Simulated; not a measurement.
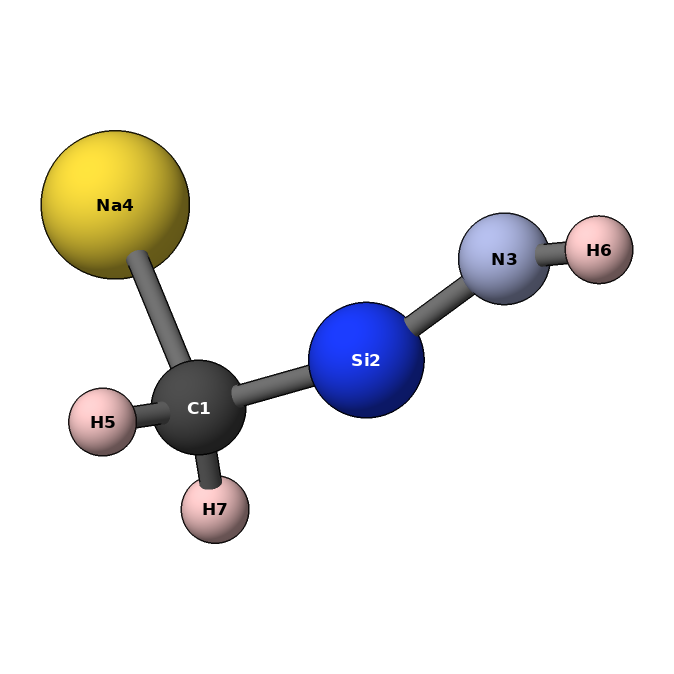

The questions are on Mulliken charges. Charge +1, singlet. Computed geometry: PBE0-D4/def2-TZVP optimisation. No frequency run is at hand to confirm it as a minimum. Method: RKS PBE0-D4/def2-TZVP.

List the Mulliken charges.

| atom | value (e) |
| --- | --- |
| C1 | −0.74 |
| Si2 | 0.63 |
| N3 | −0.48 |
| Na4 | 0.86 |
| H5 | 0.22 |
| H6 | 0.29 |
| H7 | 0.22 |

Mulliken values depend strongly on the basis set and can even reverse the polarity of a bond.

Time and hardware: the PBE0-D4/def2-TZVP run behind this (7 atoms in its input) took 37 s (wall time) on 2 threads of Arm Neoverse V1. The host was shared, and the program was a development build.
